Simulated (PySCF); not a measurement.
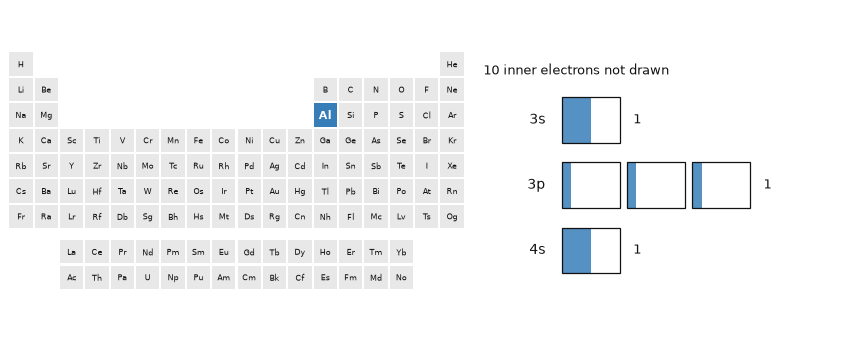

Fig. 1: Left, the place of aluminium in the periodic table; right, the outer shells of the nominal configuration: a box for each of the 2l + 1 orbitals, shaded by the share of the shell that is filled, with the electron count at the right.

**Run report: Al, atomic calculation**

- system: Al, configuration 1s2 2s2 2p6 3s1 3p1 4s1, multiplicity 4.
- method: unrestricted r2SCAN, def2-TZVPPD, non-relativistic, point nucleus (PySCF)

**Input file**
```python
from pyscf import gto, scf, dft, mp, cc
import basis_set_exchange as bse
mol = gto.M(atom="Al 0 0 0", charge=0, spin=3, symmetry="D2h",
            basis=gto.basis.parse(bse.get_basis("def2-TZVPPD", elements=["Al"], fmt="nwchem")))
mf = dft.UKS(mol, xc="R2SCAN")
mf.irrep_nelec = {'Ag': (4, 2), 'B1u': (1, 1), 'B2u': (2, 1), 'B3u': (1, 1)}
mf.kernel()
```

The script is an equivalent of what the driver set up; the driver started from orbitals of its own, so the log can be shorter than this script's would be, and it computed the properties (radii, ⟨L²⟩, response) afterwards. It held the occupations shell by shell, which the script's counts by irreducible representation don't always enforce.

**Output (extracts)**
```
damping factor = 0
level_shift factor = 0
DIIS = <class 'pyscf.scf.diis.CDIIS'>
diis_start_cycle = 1
diis_space = 10
diis_damp = 0
SCF conv_tol = 1e-09
SCF conv_tol_grad = None
number electrons alpha = 8  beta = 5
XC functionals = R2SCAN
    J. W. Furness, A. D. Kaplan, J. Ning, J. P. Perdew, and J. Sun.,  J. Phys. Chem. Lett. 11, 8208-8215 (2020)
    J. W. Furness, A. D. Kaplan, J. Ning, J. P. Perdew, and J. Sun.,  J. Phys. Chem. Lett. 11, 9248-9248 (2020)
    J. W. Furness, A. D. Kaplan, J. Ning, J. P. Perdew, and J. Sun.,  J. Phys. Chem. Lett. 11, 8208-8215 (2020)
    J. W. Furness, A. D. Kaplan, J. Ning, J. P. Perdew, and J. Sun.,  J. Phys. Chem. Lett. 11, 9248-9248 (2020)
cycle= 1 E= -242.059166850149  delta_E= -0.00393  |g|= 0.00791  |ddm|= 0.45
cycle= 2 E= -242.0593459529  delta_E= -0.000179  |g|= 0.00348  |ddm|= 0.172
cycle= 3 E= -242.059380645676  delta_E= -3.47e-05  |g|= 0.00129  |ddm|= 0.0504
cycle= 4 E= -242.059396778134  delta_E= -1.61e-05  |g|= 0.000436  |ddm|= 0.0474
cycle= 5 E= -242.059398731916  delta_E= -1.95e-06  |g|= 3.45e-05  |ddm|= 0.0223
cycle= 6 E= -242.059398735878  delta_E= -3.96e-09  |g|= 5.1e-06  |ddm|= 0.00176
cycle= 7 E= -242.059398735974  delta_E= -9.62e-11  |g|= 4.66e-07  |ddm|= 0.000275
converged SCF energy = -242.059398735974  <S^2> = 3.7500746  2S+1 = 4.0000373
```

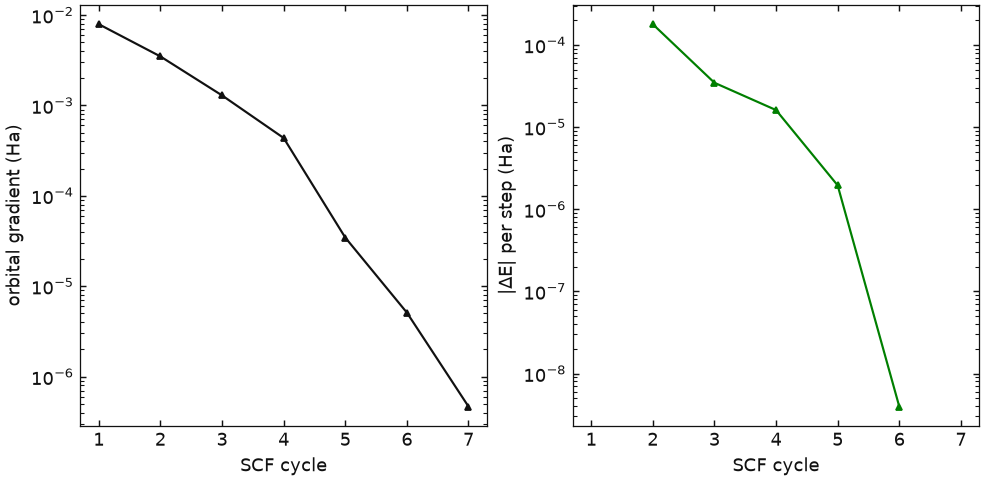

Fig. 2: Convergence: orbital gradient and change of the energy from step to step (the smallest changes aren't drawn) against the SCF cycle. The residual falls at every step. It goes from 0.0079 to 4.7×10⁻⁷ in 7 steps.

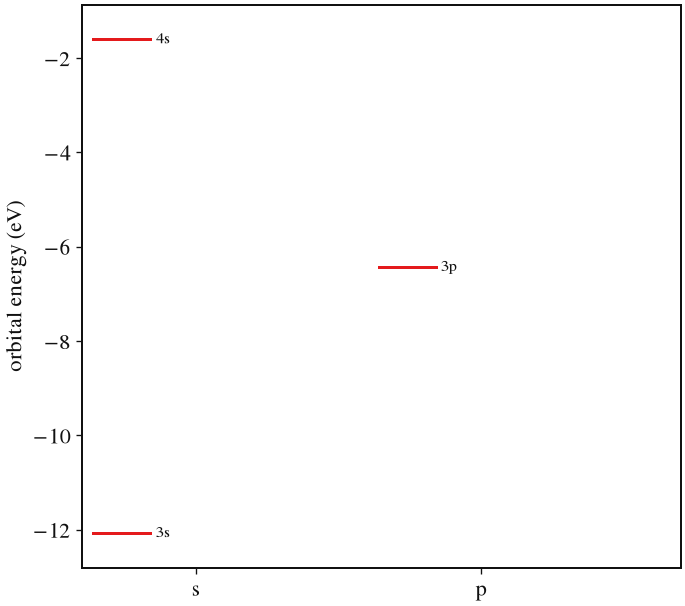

Fig. 3: Orbital energies of the mean field, from the top down to −12.1 eV, by angular momentum, α spin at the left of each column and β at the right; ×n counts the orbitals under one label. Empty levels that the record names by l alone aren't drawn. The highest filled orbital is 4s α at −1.60 eV, the lowest empty one s β at −7.32 eV.

**Summary**

```
      quantity                      value
       outcome                  converged
  total energy        −242.059399 hartree
kinetic energy         241.597774 hartree
          ⟨S²⟩                      3.750
          ⟨L²⟩                       2.14
SCF iterations                          7
      hardware  1 CPU thread, shared host
      CPU time    1.7 s (integrals apart)
```

**Remarks**

The driver held the occupations shell by shell, and empty p levels lie below the filled 4s. This is not the ground configuration of the species.
